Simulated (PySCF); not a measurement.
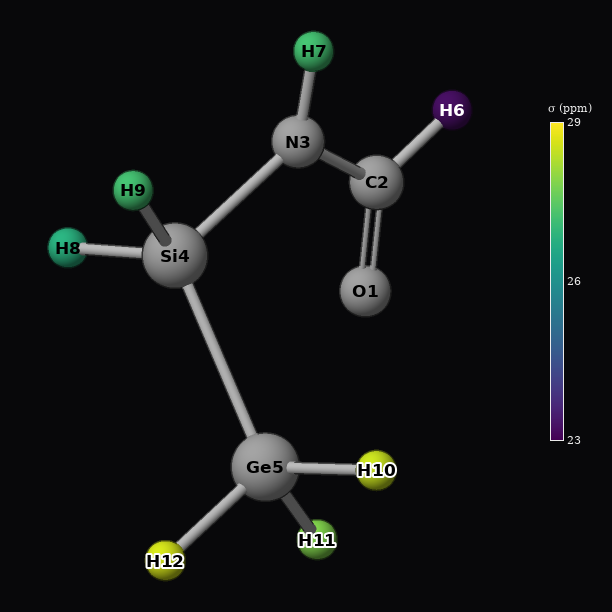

Atoms are coloured by their isotropic NMR shieldings (H only, the others grey). Geometry: an image of a reaction path computed with GFN2-xTB, not a minimum. Level of theory: GIAO PBE0/pcSseg-1 NMR shielding, non-relativistic, gas phase (PySCF 2.14.0).

List the isotropic NMR shieldings of the H atoms.

```csv
atom,σ (ppm)
H6,23.25
H7,27.21
H8,26.80
H9,27.20
H10,28.49
H11,27.87
H12,28.59
```

The PBE0/pcSseg-1 NMR shielding run behind this (12 atoms in its input) took 11 s on one thread of Arm Neoverse V2, with a peak memory of 0.8 GiB. The host was shared with other jobs, which can slow a run.
